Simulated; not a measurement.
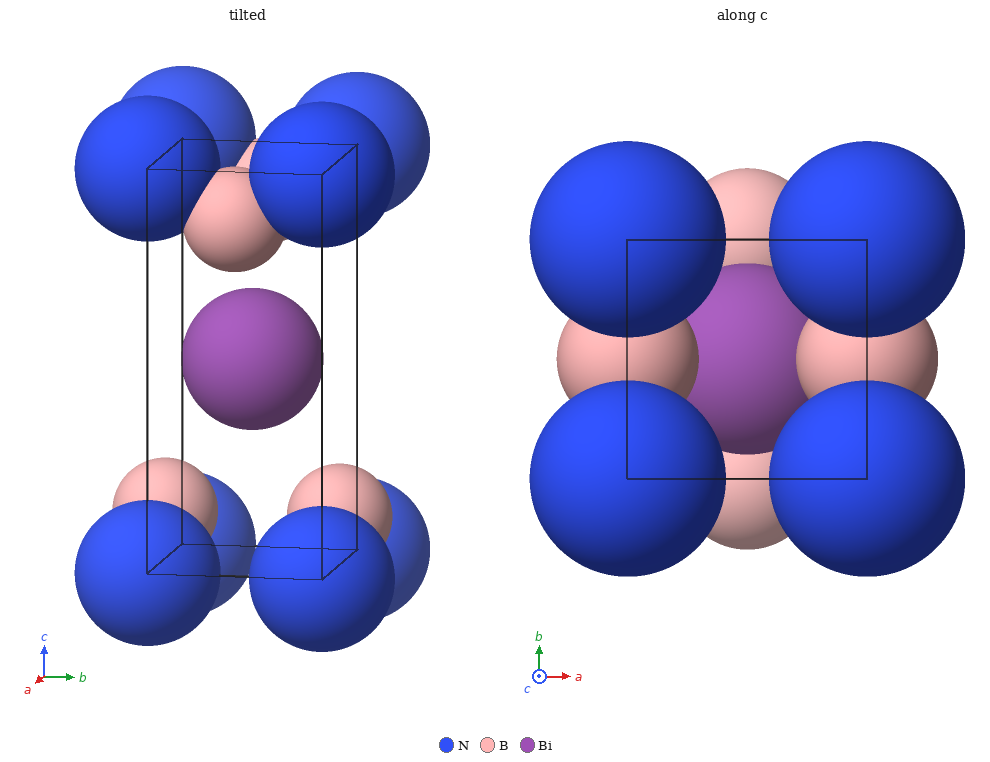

Crystal structure, space-filling style, seen slightly off an axis and along the c axis. The conventional unit cell is drawn as a box.

BiB₂N, space group P-4m2 (No. 115), a = 2.828 Å, b = 2.828 Å, c = 6.526 Å, α = 90.00°, β = 90.00°, γ = 90.00°. The structure was taken from a structure type filled with these elements by a generator (whether the compound takes this form wasn't checked). Earlier steps of the study may have refined or changed the cell and positions. The program was used for an electronic-structure calculation on it.

This one geometry was computed with an electronic-structure code (DFT, plane waves, PAW) at three levels of theory: PBE with spin-orbit coupling, PBE and r2SCAN. It was relaxed beforehand with r2SCAN.

Which level gives the highest pressure at this volume, and what does that say about its equilibrium volume?

Highest: PBE with spin-orbit coupling (2.3 GPa), which points to the largest equilibrium volume. Lowest, with the smallest volume: r2SCAN (0.3 GPa). Levels within 0.5 GPa of each other can't be told apart.

How does the band gap change with the level of theory?

All levels give a metal.

Collect the results in a table.

| level | cutoff (eV) | k-mesh of the run's cell | gap (eV) | pressure (GPa) |
| --- | --- | --- | --- | --- |
| PBE with spin-orbit coupling | 420 | 10×10×4 | metal | 2.3 |
| PBE | 420 | 10×10×4 | metal | 1.7 |
| r2SCAN | 500 | 10×10×4 | metal | 0.3 |

Gaps are taken on the k-mesh, the band path or extra points of each run.

Timing: 3 timed runs behind this (inputs of 4 atoms) took 9.1 to 34 s of wall time each, on 2 threads (processor not recorded). Of these: PBE band structure, 9.1 s; r2SCAN single point, 18 s. Launch command: `dft run input.yaml --threads 2 --pin off --max-ram 2211MiB --backend cpu --events-out ev --progress --plain --runs-dir out`. Each time covers all that its run computed. The program was a development build.
